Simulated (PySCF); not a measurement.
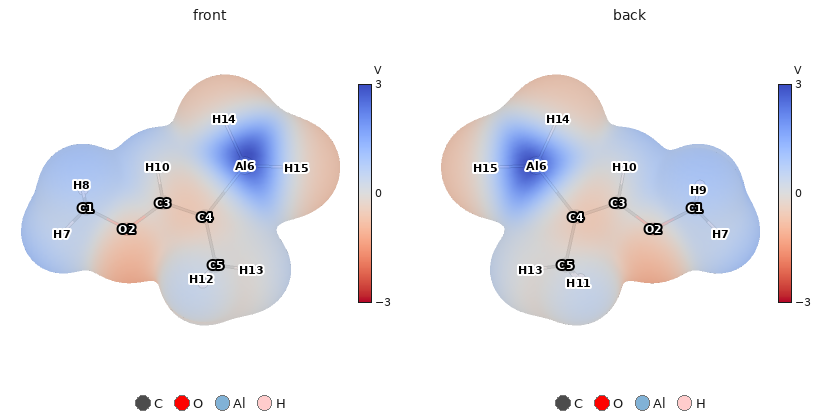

C$_{4}$H$_{9}$AlO (SMILES CO/C=[C](\C)[AlH2]). The electrostatic potential painted on the density surface at 0.002 e/bohr³, seen from the front and from behind; the colour scale runs from red (negative) to blue (positive).

Geometry: GFN2-xTB.

All numbers below come from PBE0/def2-SVPD, SCF density, gas phase (PySCF).

```yaml
atoms:
  - { symbol: C, position_ang: [2.5613, -0.6306, -0.2407] }
  - { symbol: O, position_ang: [1.4340, 0.2018, -0.3534] }
  - { symbol: C, position_ang: [0.2569, -0.3218, 0.0748] }
  - { symbol: C, position_ang: [-0.9236, 0.3189, 0.0533] }
  - { symbol: C, position_ang: [-1.0336, 1.7291, -0.4687] }
  - { symbol: Al, position_ang: [-2.3203, -0.8753, 0.7683] }
  - { symbol: H, position_ang: [3.4089, -0.0583, -0.6141] }
  - { symbol: H, position_ang: [2.7447, -0.9126, 0.8018] }
  - { symbol: H, position_ang: [2.4462, -1.5406, -0.8396] }
  - { symbol: H, position_ang: [0.2998, -1.3453, 0.4611] }
  - { symbol: H, position_ang: [-0.7048, 1.7785, -1.5065] }
  - { symbol: H, position_ang: [-0.4020, 2.4014, 0.1118] }
  - { symbol: H, position_ang: [-2.0653, 2.0760, -0.4092] }
  - { symbol: H, position_ang: [-1.8841, -2.2954, 1.2294] }
  - { symbol: H, position_ang: [-3.8224, -0.5178, 0.9098] }
```

Question: Which sites attract a positive test charge, and which a negative one?

Answer: A positive charge is drawn to the negative regions and a negative charge to the positive ones. The most negative region (about −1.1 V) lies over O2, the most positive (about +2.8 V) over Al6. O2 is a likely acceptor of a hydrogen bond.

Run time: the TDDFT PBE0/def2-SVPD run behind this (15 atoms in its input) needed 35 s on one thread of Arm Neoverse V1, with a peak memory of 0.8 GiB. The host was shared, so the time is rough.
